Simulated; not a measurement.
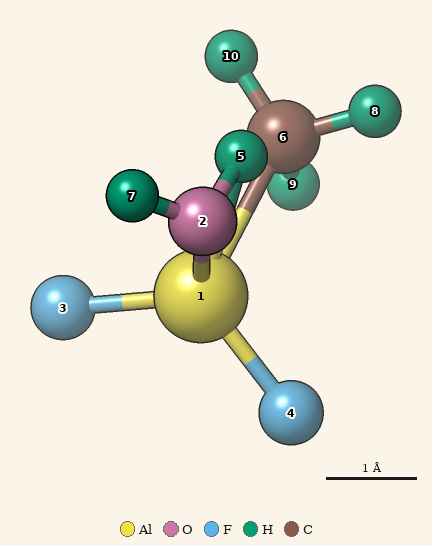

*The starting structure (ball-and-stick view, seen at a tilt; atoms are numbered from 1 in the order of the input). Sticks mark near contacts.*

Bond lengths as drawn: Al–C 2.10 Å, Al–F 1.66 to 1.67 Å, Al–H 1.80 Å, Al–O 1.84 Å, C–H 1.10 to 1.11 Å and H–O 0.97 to 1.22 Å.

## Molecular dynamics, with input and output: CH₅AlF₂O (part 1 of 3)

- system: CH₅AlF₂O
- method: RKS B3LYP/def2-SVP

It belongs to a series of runs on one base structure; here: dynamics from the highest image of the converged band. Figures and captions count atoms from 1; the log counts them from 0 in places.

**Output**
```
Engine: dft, aarch64-unknown-linux-gnu
Functional definition: B3LYP
  parameter a0 = 0.2
  parameter ax = 0.72
  parameter ac = 0.81
  exchange = (1 - a0 - ax)*slater_x + ax*b88_x + a0*exact_x
  correlation = (1 - ac)*vwn_rpa_c + ac*lyp_c
1016 factors; integrals over basis functions are off by at most 3.3e-4 eV
mean field evaluation 1: about -15182.2126 eV, gradient 7.5e1 eV
mean field evaluation 2: about -15172.4537 eV, gradient 1.1e2 eV
mean field evaluation 4: about -15192.4499 eV, gradient 2.9e0 eV
mean field evaluation 8: about -15192.4844 eV, gradient 2.9e-2 eV
mean field -15192.48439776 eV, -558.3135037818 hartree, gradient 1.7e-5 eV, S^2 0.000000; 0 other end points of the search recorded, 0 dependent functions left out
the calculation of the forces begins
reference -15192.48464699 eV, -558.3135129411 hartree; 25, 25 occupied and 74, 74 virtual orbitals, 1016 factors
md step     0: t =     0.00 fs  T =   300.0 K  F+E_penalty+E_count = -15192.48439776 eV  E_kin = 0.310224 eV  conserved = -15192.17417376 eV  (25 SCF iters)
these checks for a lower state are left out or cut short: starts, cluster_reference, orbital_swaps, neighbouring_geometries, increment
1016 factors; integrals over basis functions are off by at most 3.3e-4 eV
mean field evaluation 16: about -15192.4616 eV, gradient 1.1e0 eV
mean field -15192.47966646 eV, -558.3133299099 hartree, gradient 8.1e-6 eV, S^2 0.000000; 0 other end points of the search recorded, 0 dependent functions left out
the calculation of the forces begins
reference -15192.47991588 eV, -558.3133390759 hartree; 25, 25 occupied and 74, 74 virtual orbitals, 1016 factors
md step     1: t =     0.50 fs  T =   295.5 K  F+E_penalty+E_count = -15192.47966646 eV  E_kin = 0.305525 eV  conserved = -15192.17414158 eV  (28 SCF iters)
[... from here on the SCF iterations and repeated set-up lines of each step are left out, up to the last step ...]
md step     2: t =     1.00 fs  T =   282.8 K  F+E_penalty+E_count = -15192.46638633 eV  E_kin = 0.292405 eV  conserved = -15192.17398096 eV  (28 SCF iters)
md step     3: t =     1.50 fs  T =   264.4 K  F+E_penalty+E_count = -15192.44720359 eV  E_kin = 0.273454 eV  conserved = -15192.17374923 eV  (27 SCF iters)
md step     4: t =     2.00 fs  T =   244.0 K  F+E_penalty+E_count = -15192.42585577 eV  E_kin = 0.252334 eV  conserved = -15192.17352179 eV  (27 SCF iters)
md step     5: t =     2.50 fs  T =   225.0 K  F+E_penalty+E_count = -15192.40598580 eV  E_kin = 0.232622 eV  conserved = -15192.17336429 eV  (27 SCF iters)
md step     6: t =     3.00 fs  T =   209.7 K  F+E_penalty+E_count = -15192.39010719 eV  E_kin = 0.216796 eV  conserved = -15192.17331131 eV  (28 SCF iters)
md step     7: t =     3.50 fs  T =   198.9 K  F+E_penalty+E_count = -15192.37905443 eV  E_kin = 0.205697 eV  conserved = -15192.17335773 eV  (27 SCF iters)
md step     8: t =     4.00 fs  T =   192.1 K  F+E_penalty+E_count = -15192.37206925 eV  E_kin = 0.198608 eV  conserved = -15192.17346138 eV  (29 SCF iters)
md step     9: t =     4.50 fs  T =   187.5 K  F+E_penalty+E_count = -15192.36747027 eV  E_kin = 0.193911 eV  conserved = -15192.17355897 eV  (28 SCF iters)
md step    10: t =     5.00 fs  T =   183.8 K  F+E_penalty+E_count = -15192.36365117 eV  E_kin = 0.190060 eV  conserved = -15192.17359163 eV  (28 SCF iters)
md step    11: t =     5.50 fs  T =   180.3 K  F+E_penalty+E_count = -15192.36000035 eV  E_kin = 0.186466 eV  conserved = -15192.17353428 eV  (29 SCF iters)
md step    12: t =     6.00 fs  T =   177.8 K  F+E_penalty+E_count = -15192.35728742 eV  E_kin = 0.183872 eV  conserved = -15192.17341496 eV  (29 SCF iters)
md step    13: t =     6.50 fs  T =   177.9 K  F+E_penalty+E_count = -15192.35723450 eV  E_kin = 0.183929 eV  conserved = -15192.17330584 eV  (28 SCF iters)
md step    14: t =     7.00 fs  T =   182.0 K  F+E_penalty+E_count = -15192.36143393 eV  E_kin = 0.188155 eV  conserved = -15192.17327855 eV  (28 SCF iters)
md step    15: t =     7.50 fs  T =   190.4 K  F+E_penalty+E_count = -15192.37027642 eV  E_kin = 0.196923 eV  conserved = -15192.17335380 eV  (29 SCF iters)
md step    16: t =     8.00 fs  T =   202.3 K  F+E_penalty+E_count = -15192.38263409 eV  E_kin = 0.209147 eV  conserved = -15192.17348663 eV  (29 SCF iters)
md step    17: t =     8.50 fs  T =   215.6 K  F+E_penalty+E_count = -15192.39651265 eV  E_kin = 0.222911 eV  conserved = -15192.17360211 eV  (27 SCF iters)
md step    18: t =     9.00 fs  T =   228.7 K  F+E_penalty+E_count = -15192.41016875 eV  E_kin = 0.236523 eV  conserved = -15192.17364560 eV  (28 SCF iters)
md step    19: t =     9.50 fs  T =   241.1 K  F+E_penalty+E_count = -15192.42294623 eV  E_kin = 0.249337 eV  conserved = -15192.17360944 eV  (27 SCF iters)
md step    20: t =    10.00 fs  T =   253.3 K  F+E_penalty+E_count = -15192.43541722 eV  E_kin = 0.261891 eV  conserved = -15192.17352585 eV  (27 SCF iters)
md step    21: t =    10.50 fs  T =   266.4 K  F+E_penalty+E_count = -15192.44890561 eV  E_kin = 0.275461 eV  conserved = -15192.17344511 eV  (27 SCF iters)
md step    22: t =    11.00 fs  T =   281.7 K  F+E_penalty+E_count = -15192.46471786 eV  E_kin = 0.291301 eV  conserved = -15192.17341678 eV  (28 SCF iters)
md step    23: t =    11.50 fs  T =   299.7 K  F+E_penalty+E_count = -15192.48337978 eV  E_kin = 0.309901 eV  conserved = -15192.17347848 eV  (28 SCF iters)
md step    24: t =    12.00 fs  T =   319.5 K  F+E_penalty+E_count = -15192.50406560 eV  E_kin = 0.330416 eV  conserved = -15192.17364934 eV  (29 SCF iters)
md step    25: t =    12.50 fs  T =   338.9 K  F+E_penalty+E_count = -15192.52435482 eV  E_kin = 0.350439 eV  conserved = -15192.17391566 eV  (29 SCF iters)
md step    26: t =    13.00 fs  T =   354.2 K  F+E_penalty+E_count = -15192.54052730 eV  E_kin = 0.366317 eV  conserved = -15192.17420982 eV  (28 SCF iters)
md step    27: t =    13.50 fs  T =   361.9 K  F+E_penalty+E_count = -15192.54867394 eV  E_kin = 0.374275 eV  conserved = -15192.17439938 eV  (28 SCF iters)
md step    28: t =    14.00 fs  T =   360.1 K  F+E_penalty+E_count = -15192.54671688 eV  E_kin = 0.372396 eV  conserved = -15192.17432046 eV  (28 SCF iters)
md step    29: t =    14.50 fs  T =   350.9 K  F+E_penalty+E_count = -15192.53673997 eV  E_kin = 0.362851 eV  conserved = -15192.17388933 eV  (26 SCF iters)
md step    30: t =    15.00 fs  T =   341.1 K  F+E_penalty+E_count = -15192.52595505 eV  E_kin = 0.352707 eV  conserved = -15192.17324830 eV  (27 SCF iters)
md step    31: t =    15.50 fs  T =   340.0 K  F+E_penalty+E_count = -15192.52432723 eV  E_kin = 0.351551 eV  conserved = -15192.17277633 eV  (28 SCF iters)
md step    32: t =    16.00 fs  T =   354.1 K  F+E_penalty+E_count = -15192.53896013 eV  E_kin = 0.366130 eV  conserved = -15192.17282964 eV  (27 SCF iters)
md step    33: t =    16.50 fs  T =   382.6 K  F+E_penalty+E_count = -15192.56904049 eV  E_kin = 0.395636 eV  conserved = -15192.17340411 eV  (27 SCF iters)
md step    34: t =    17.00 fs  T =   417.7 K  F+E_penalty+E_count = -15192.60600508 eV  E_kin = 0.431888 eV  conserved = -15192.17411691 eV  (28 SCF iters)
md step    35: t =    17.50 fs  T =   449.3 K  F+E_penalty+E_count = -15192.63913544 eV  E_kin = 0.464592 eV  conserved = -15192.17454315 eV  (27 SCF iters)
md step    36: t =    18.00 fs  T =   471.3 K  F+E_penalty+E_count = -15192.66188167 eV  E_kin = 0.487365 eV  conserved = -15192.17451665 eV  (28 SCF iters)
md step    37: t =    18.50 fs  T =   483.9 K  F+E_penalty+E_count = -15192.67453798 eV  E_kin = 0.500393 eV  conserved = -15192.17414502 eV  (27 SCF iters)
md step    38: t =    19.00 fs  T =   492.4 K  F+E_penalty+E_count = -15192.68280443 eV  E_kin = 0.509150 eV  conserved = -15192.17365464 eV  (28 SCF iters)
md step    39: t =    19.50 fs  T =   504.0 K  F+E_penalty+E_count = -15192.69438358 eV  E_kin = 0.521133 eV  conserved = -15192.17325098 eV  (27 SCF iters)
md step    40: t =    20.00 fs  T =   524.8 K  F+E_penalty+E_count = -15192.71572255 eV  E_kin = 0.542658 eV  conserved = -15192.17306419 eV  (27 SCF iters)
md step    41: t =    20.50 fs  T =   557.7 K  F+E_penalty+E_count = -15192.74985584 eV  E_kin = 0.576706 eV  conserved = -15192.17314952 eV  (27 SCF iters)
md step    42: t =    21.00 fs  T =   601.5 K  F+E_penalty+E_count = -15192.79545160 eV  E_kin = 0.621951 eV  conserved = -15192.17350090 eV  (27 SCF iters)
md step    43: t =    21.50 fs  T =   650.7 K  F+E_penalty+E_count = -15192.84690521 eV  E_kin = 0.672851 eV  conserved = -15192.17405467 eV  (28 SCF iters)
md step    44: t =    22.00 fs  T =   697.0 K  F+E_penalty+E_count = -15192.89543805 eV  E_kin = 0.720761 eV  conserved = -15192.17467674 eV  (29 SCF iters)
md step    45: t =    22.50 fs  T =   731.3 K  F+E_penalty+E_count = -15192.93135391 eV  E_kin = 0.756203 eV  conserved = -15192.17515072 eV  (27 SCF iters)
md step    46: t =    23.00 fs  T =   746.9 K  F+E_penalty+E_count = -15192.94752594 eV  E_kin = 0.772314 eV  conserved = -15192.17521212 eV  (27 SCF iters)
md step    47: t =    23.50 fs  T =   743.4 K  F+E_penalty+E_count = -15192.94340981 eV  E_kin = 0.768716 eV  conserved = -15192.17469359 eV  (27 SCF iters)
md step    48: t =    24.00 fs  T =   728.7 K  F+E_penalty+E_count = -15192.92728862 eV  E_kin = 0.753534 eV  conserved = -15192.17375507 eV  (27 SCF iters)
md step    49: t =    24.50 fs  T =   716.1 K  F+E_penalty+E_count = -15192.91348689 eV  E_kin = 0.740530 eV  conserved = -15192.17295733 eV  (27 SCF iters)
md step    50: t =    25.00 fs  T =   716.6 K  F+E_penalty+E_count = -15192.91392214 eV  E_kin = 0.741031 eV  conserved = -15192.17289079 eV  (26 SCF iters)
md step    51: t =    25.50 fs  T =   731.1 K  F+E_penalty+E_count = -15192.92957957 eV  E_kin = 0.755976 eV  conserved = -15192.17360392 eV  (27 SCF iters)
md step    52: t =    26.00 fs  T =   749.8 K  F+E_penalty+E_count = -15192.94985617 eV  E_kin = 0.775315 eV  conserved = -15192.17454160 eV  (27 SCF iters)
md step    53: t =    26.50 fs  T =   759.6 K  F+E_penalty+E_count = -15192.96058402 eV  E_kin = 0.785495 eV  conserved = -15192.17508875 eV  (27 SCF iters)
md step    54: t =    27.00 fs  T =   752.5 K  F+E_penalty+E_count = -15192.95320285 eV  E_kin = 0.778177 eV  conserved = -15192.17502538 eV  (27 SCF iters)
md step    55: t =    27.50 fs  T =   729.0 K  F+E_penalty+E_count = -15192.92839778 eV  E_kin = 0.753887 eV  conserved = -15192.17451062 eV  (27 SCF iters)
md step    56: t =    28.00 fs  T =   696.4 K  F+E_penalty+E_count = -15192.89400416 eV  E_kin = 0.720168 eV  conserved = -15192.17383650 eV  (27 SCF iters)
md step    57: t =    28.50 fs  T =   664.7 K  F+E_penalty+E_count = -15192.86059384 eV  E_kin = 0.687343 eV  conserved = -15192.17325099 eV  (26 SCF iters)
md step    58: t =    29.00 fs  T =   642.7 K  F+E_penalty+E_count = -15192.83750316 eV  E_kin = 0.664596 eV  conserved = -15192.17290702 eV  (28 SCF iters)
md step    59: t =    29.50 fs  T =   635.7 K  F+E_penalty+E_count = -15192.83025963 eV  E_kin = 0.657383 eV  conserved = -15192.17287646 eV  (27 SCF iters)
md step    60: t =    30.00 fs  T =   644.2 K  F+E_penalty+E_count = -15192.83933522 eV  E_kin = 0.666167 eV  conserved = -15192.17316795 eV  (27 SCF iters)
md step    61: t =    30.50 fs  T =   663.7 K  F+E_penalty+E_count = -15192.86001462 eV  E_kin = 0.686292 eV  conserved = -15192.17372241 eV  (28 SCF iters)
md step    62: t =    31.00 fs  T =   685.7 K  F+E_penalty+E_count = -15192.88344161 eV  E_kin = 0.709053 eV  conserved = -15192.17438846 eV  (28 SCF iters)
md step    63: t =    31.50 fs  T =   700.4 K  F+E_penalty+E_count = -15192.89915696 eV  E_kin = 0.724250 eV  conserved = -15192.17490698 eV  (28 SCF iters)
md step    64: t =    32.00 fs  T =   700.4 K  F+E_penalty+E_count = -15192.89921298 eV  E_kin = 0.724240 eV  conserved = -15192.17497263 eV  (27 SCF iters)
md step    65: t =    32.50 fs  T =   685.0 K  F+E_penalty+E_count = -15192.88274437 eV  E_kin = 0.708311 eV  conserved = -15192.17443377 eV  (27 SCF iters)
md step    66: t =    33.00 fs  T =   661.8 K  F+E_penalty+E_count = -15192.85794025 eV  E_kin = 0.684397 eV  conserved = -15192.17354341 eV  (27 SCF iters)
md step    67: t =    33.50 fs  T =   643.2 K  F+E_penalty+E_count = -15192.83800047 eV  E_kin = 0.665073 eV  conserved = -15192.17292765 eV  (27 SCF iters)
md step    68: t =    34.00 fs  T =   637.2 K  F+E_penalty+E_count = -15192.83195529 eV  E_kin = 0.658881 eV  conserved = -15192.17307422 eV  (27 SCF iters)
md step    69: t =    34.50 fs  T =   642.0 K  F+E_penalty+E_count = -15192.83769297 eV  E_kin = 0.663859 eV  conserved = -15192.17383439 eV  (28 SCF iters)
md step    70: t =    35.00 fs  T =   647.4 K  F+E_penalty+E_count = -15192.84402462 eV  E_kin = 0.669429 eV  conserved = -15192.17459547 eV  (27 SCF iters)
md step    71: t =    35.50 fs  T =   642.7 K  F+E_penalty+E_count = -15192.83948171 eV  E_kin = 0.664607 eV  conserved = -15192.17487447 eV  (27 SCF iters)
md step    72: t =    36.00 fs  T =   623.7 K  F+E_penalty+E_count = -15192.81959861 eV  E_kin = 0.644985 eV  conserved = -15192.17461394 eV  (27 SCF iters)
md step    73: t =    36.50 fs  T =   593.9 K  F+E_penalty+E_count = -15192.78814362 eV  E_kin = 0.614101 eV  conserved = -15192.17404231 eV  (27 SCF iters)
md step    74: t =    37.00 fs  T =   561.3 K  F+E_penalty+E_count = -15192.75389493 eV  E_kin = 0.580460 eV  conserved = -15192.17343536 eV  (27 SCF iters)
md step    75: t =    37.50 fs  T =   535.2 K  F+E_penalty+E_count = -15192.72640390 eV  E_kin = 0.553413 eV  conserved = -15192.17299042 eV  (27 SCF iters)
md step    76: t =    38.00 fs  T =   522.2 K  F+E_penalty+E_count = -15192.71277467 eV  E_kin = 0.539962 eV  conserved = -15192.17281292 eV  (27 SCF iters)
md step    77: t =    38.50 fs  T =   525.0 K  F+E_penalty+E_count = -15192.71585754 eV  E_kin = 0.542918 eV  conserved = -15192.17293976 eV  (25 SCF iters)
md step    78: t =    39.00 fs  T =   541.8 K  F+E_penalty+E_count = -15192.73361521 eV  E_kin = 0.560265 eV  conserved = -15192.17335008 eV  (27 SCF iters)
md step    79: t =    39.50 fs  T =   566.3 K  F+E_penalty+E_count = -15192.75953203 eV  E_kin = 0.585583 eV  conserved = -15192.17394891 eV  (27 SCF iters)
md step    80: t =    40.00 fs  T =   589.7 K  F+E_penalty+E_count = -15192.78429501 eV  E_kin = 0.609759 eV  conserved = -15192.17453589 eV  (27 SCF iters)
md step    81: t =    40.50 fs  T =   603.7 K  F+E_penalty+E_count = -15192.79910885 eV  E_kin = 0.624297 eV  conserved = -15192.17481180 eV  (27 SCF iters)
md step    82: t =    41.00 fs  T =   605.2 K  F+E_penalty+E_count = -15192.80033367 eV  E_kin = 0.625826 eV  conserved = -15192.17450789 eV  (27 SCF iters)
md step    83: t =    41.50 fs  T =   599.2 K  F+E_penalty+E_count = -15192.79329183 eV  E_kin = 0.619634 eV  conserved = -15192.17365806 eV  (27 SCF iters)
md step    84: t =    42.00 fs  T =   598.1 K  F+E_penalty+E_count = -15192.79126362 eV  E_kin = 0.618481 eV  conserved = -15192.17278250 eV  (27 SCF iters)
md step    85: t =    42.50 fs  T =   614.0 K  F+E_penalty+E_count = -15192.80746192 eV  E_kin = 0.634877 eV  conserved = -15192.17258493 eV  (27 SCF iters)
md step    86: t =    43.00 fs  T =   649.4 K  F+E_penalty+E_count = -15192.84475508 eV  E_kin = 0.671481 eV  conserved = -15192.17327364 eV  (28 SCF iters)
md step    87: t =    43.50 fs  T =   694.7 K  F+E_penalty+E_count = -15192.89268848 eV  E_kin = 0.718359 eV  conserved = -15192.17432918 eV  (27 SCF iters)
md step    88: t =    44.00 fs  T =   734.9 K  F+E_penalty+E_count = -15192.93498501 eV  E_kin = 0.759940 eV  conserved = -15192.17504478 eV  (27 SCF iters)
md step    89: t =    44.50 fs  T =   759.1 K  F+E_penalty+E_count = -15192.96007394 eV  E_kin = 0.784967 eV  conserved = -15192.17510723 eV  (27 SCF iters)
md step    90: t =    45.00 fs  T =   765.5 K  F+E_penalty+E_count = -15192.96620718 eV  E_kin = 0.791557 eV  conserved = -15192.17464980 eV  (27 SCF iters)
md step    91: t =    45.50 fs  T =   760.0 K  F+E_penalty+E_count = -15192.95987689 eV  E_kin = 0.785889 eV  conserved = -15192.17398761 eV  (27 SCF iters)
md step    92: t =    46.00 fs  T =   752.1 K  F+E_penalty+E_count = -15192.95113173 eV  E_kin = 0.777731 eV  conserved = -15192.17340103 eV  (27 SCF iters)
md step    93: t =    46.50 fs  T =   750.5 K  F+E_penalty+E_count = -15192.94911739 eV  E_kin = 0.776052 eV  conserved = -15192.17306551 eV  (27 SCF iters)
md step    94: t =    47.00 fs  T =   760.2 K  F+E_penalty+E_count = -15192.95913892 eV  E_kin = 0.786078 eV  conserved = -15192.17306118 eV  (27 SCF iters)
md step    95: t =    47.50 fs  T =   781.3 K  F+E_penalty+E_count = -15192.98127635 eV  E_kin = 0.807885 eV  conserved = -15192.17339118 eV  (27 SCF iters)
md step    96: t =    48.00 fs  T =   808.8 K  F+E_penalty+E_count = -15193.01033736 eV  E_kin = 0.836357 eV  conserved = -15192.17398047 eV  (26 SCF iters)
md step    97: t =    48.50 fs  T =   834.1 K  F+E_penalty+E_count = -15193.03717704 eV  E_kin = 0.862526 eV  conserved = -15192.17465099 eV  (27 SCF iters)
md step    98: t =    49.00 fs  T =   847.7 K  F+E_penalty+E_count = -15193.05167872 eV  E_kin = 0.876568 eV  conserved = -15192.17511037 eV  (27 SCF iters)
md step    99: t =    49.50 fs  T =   843.6 K  F+E_penalty+E_count = -15193.04738165 eV  E_kin = 0.872348 eV  conserved = -15192.17503333 eV  (27 SCF iters)
md step   100: t =    50.00 fs  T =   823.9 K  F+E_penalty+E_count = -15193.02627879 eV  E_kin = 0.851977 eV  conserved = -15192.17430227 eV  (27 SCF iters)
md step   101: t =    50.50 fs  T =   799.6 K  F+E_penalty+E_count = -15193.00012786 eV  E_kin = 0.826854 eV  conserved = -15192.17327366 eV  (28 SCF iters)
md step   102: t =    51.00 fs  T =   785.3 K  F+E_penalty+E_count = -15192.98472866 eV  E_kin = 0.812060 eV  conserved = -15192.17266858 eV  (27 SCF iters)
md step   103: t =    51.50 fs  T =   789.4 K  F+E_penalty+E_count = -15192.98925194 eV  E_kin = 0.816302 eV  conserved = -15192.17294948 eV  (28 SCF iters)
md step   104: t =    52.00 fs  T =   808.1 K  F+E_penalty+E_count = -15193.00954310 eV  E_kin = 0.835689 eV  conserved = -15192.17385442 eV  (27 SCF iters)
md step   105: t =    52.50 fs  T =   828.9 K  F+E_penalty+E_count = -15193.03183490 eV  E_kin = 0.857127 eV  conserved = -15192.17470839 eV  (28 SCF iters)
md step   106: t =    53.00 fs  T =   839.0 K  F+E_penalty+E_count = -15193.04263900 eV  E_kin = 0.867585 eV  conserved = -15192.17505358 eV  (27 SCF iters)
md step   107: t =    53.50 fs  T =   832.7 K  F+E_penalty+E_count = -15193.03591324 eV  E_kin = 0.861049 eV  conserved = -15192.17486432 eV  (27 SCF iters)
md step   108: t =    54.00 fs  T =   811.9 K  F+E_penalty+E_count = -15193.01392849 eV  E_kin = 0.839565 eV  conserved = -15192.17436342 eV  (27 SCF iters)
md step   109: t =    54.50 fs  T =   783.6 K  F+E_penalty+E_count = -15192.98411605 eV  E_kin = 0.810314 eV  conserved = -15192.17380235 eV  (28 SCF iters)
md step   110: t =    55.00 fs  T =   756.0 K  F+E_penalty+E_count = -15192.95515629 eV  E_kin = 0.781791 eV  conserved = -15192.17336499 eV  (27 SCF iters)
md step   111: t =    55.50 fs  T =   735.7 K  F+E_penalty+E_count = -15192.93394048 eV  E_kin = 0.760778 eV  conserved = -15192.17316274 eV  (27 SCF iters)
```

Run time: the B3LYP/def2-SVP dynamics run behind this (10 atoms in its input) took 12 min of wall time on 2 threads of Arm Neoverse N1, with a peak memory of 0.2 GiB. The command was `dft run input.yaml --threads 2 --pin off --max-ram 3072MiB --backend cpu --events-out ev --progress --plain --runs-dir out`. The host was shared, so the time is rough. The program was a development build.
